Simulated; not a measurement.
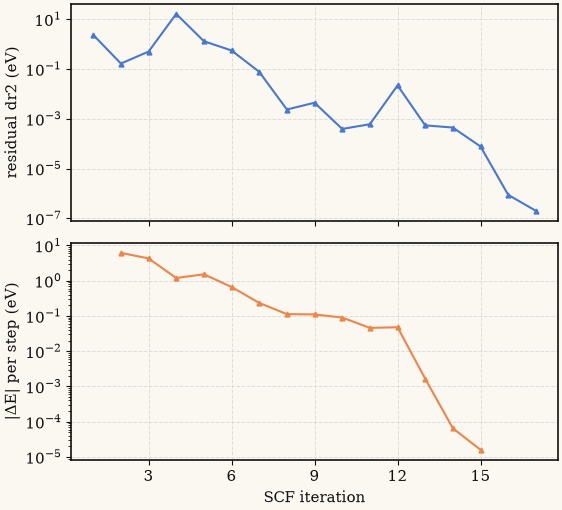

The plot shows the SCF iterations of a calculation: density residual dr2, step-to-step change of the Harris–Foulkes energy. Energy differences below 3 × 10⁻⁶ eV aren't drawn.

EuGe$_{2}$ (3 atoms in the cell), run with an electronic-structure code.

```
crystal:
  lattice:
    - [4.414905075727, -2.886739026265e-11, 0.0]
    - [-2.207452537839, 3.823419950891, 0.0]
    - [0.0, 0.0, 4.2170468042]
  atoms:
    - { symbol: Eu, position: [0.0, 0.0, 0.0], spin: 7.0, spin_axis: [0, 0, 1] }
    - { symbol: Ge, position: [0.3333333333333, 0.6666666666667, 0.5] }
    - { symbol: Ge, position: [0.6666666666667, 0.3333333333333, 0.5] }
basis:
  ecutwfc: 420
  ecutrho_ratio: 4
kpoints:
  mp_grid: { grid: [10, 10, 8] }
hamiltonian:
  xc: pbe
  pseudopotentials: { kind: paw_fr }
scf:
  occupations: { method: gaussian, width: 0.05 }
output:
  forces: true
  stress: true
  write_density: true
  write_potential: true
  elf: true
  volumetric_format: npy
magnetization:
  noncollinear: true
  spin_orbit: true
```

Command:
```bash
dft run input.yaml --threads 2 --pin off --max-ram 2662MiB --backend cpu --events-out ev --progress --plain --runs-dir out
```

Q: Did the calculation converge?

A: It did not finish: the time limit cut it off after 17 iterations. The residual first shoots up to about 16 at step 4. It is still falling at the last step (down to 2 × 10⁻⁷). The program keeps the magnetisation out of the quasi-Newton mixer until iteration 10 and then restarts the mixer with it.

Q: What is the residual at the start and at the end?

A: It starts near 2 and ends near 2 × 10⁻⁷ eV.

Cost: the run behind this (3 atoms in its input) was stopped at its time limit after 1.7 min of wall time on 2 threads of Arm Neoverse V2, with a peak memory of 0.87 GiB. The host was shared, and the program was a development build.
